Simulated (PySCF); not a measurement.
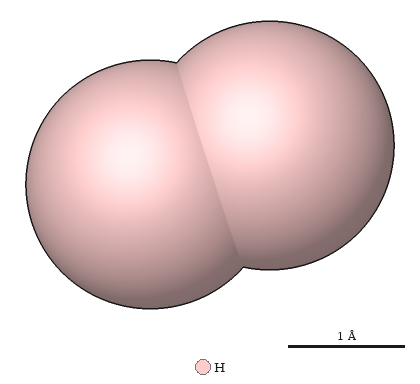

A diatomic species, drawn at its PBE0/pcseg-1 (UKS) bond length. State: charge +1, doublet. Singly occupied orbitals: σ↑. Program: PySCF 2.14.0; non-relativistic.

Give the equilibrium distance, the harmonic wavenumber and the dissociation energy to ground-configuration atoms with B2PLYP/pcseg-1 (UKS); HF/pcseg-1 (UHF); M06-2X/pcseg-1 (UKS); PBE/pcseg-1 (UKS); PBE0/pcseg-1 (UKS); r2SCAN/pcseg-1 (UKS).

The species is H₂⁺.

```
               level  r_e (Å)  ω_e (cm⁻¹)  D_e (eV)
B2PLYP/pcseg-1 (UKS)    1.064        2362      2.81
    HF/pcseg-1 (UHF)    1.027        2605      2.72
M06-2X/pcseg-1 (UKS)    1.078        2207      2.79
   PBE/pcseg-1 (UKS)    1.114        2070      2.94
  PBE0/pcseg-1 (UKS)    1.085        2242      2.88
r2SCAN/pcseg-1 (UKS)    1.081        2243      2.89
```
